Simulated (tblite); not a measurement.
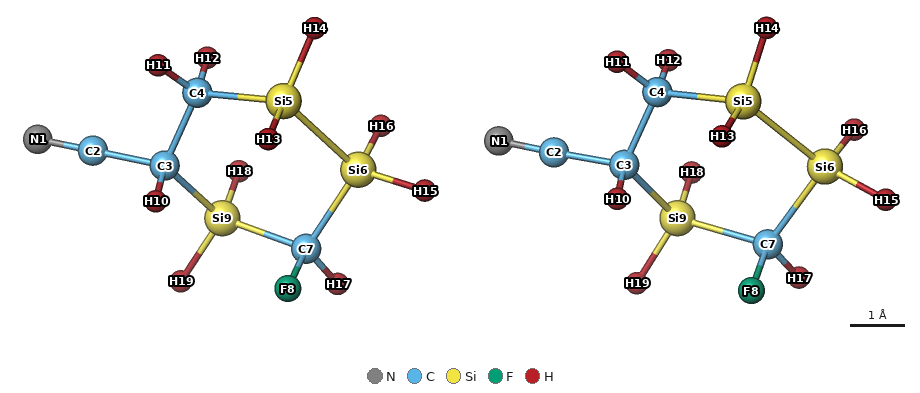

Two geometries of C$_{4}$H$_{10}$FNSi$_{3}$, drawn at one scale. One is the start of a relaxation, the other its converged end. A ball-and-stick model, seen from a free direction.

These are results of GFN2-xTB geometry optimisation, gas phase (tblite), not measurements. 

Q: Which of the two is the end point?

A: The right one is the relaxed one. The largest move after the best rigid fit is that of H16, 0.27 Å. Largest moves by element: H 0.27 Å, Si 0.17 Å, F 0.13 Å, C 0.12 Å, N 0.11 Å. Near-neighbour distances that change, for instance: Si6–C7 1.839 → 1.930 Å, C7–Si9 1.851 → 1.916 Å, C2–C3 1.494 → 1.432 Å, C7–F8 1.371 → 1.407 Å. Bond angles that change, for instance: Si5–Si6–H15 109.7° → 117.2°, Si6–C7–Si9 109.3° → 116.5°, Si5–Si6–H16 109.2° → 116.0°. The energy falls by 0.377 eV in 65 geometry steps.

Run time: the GFN2-xTB geometry optimisation behind this (19 atoms in its input) needed 0.68 s on one thread of Arm Neoverse V1, with a peak memory of 0.18 GiB. The host was shared with other jobs, which can slow a run.
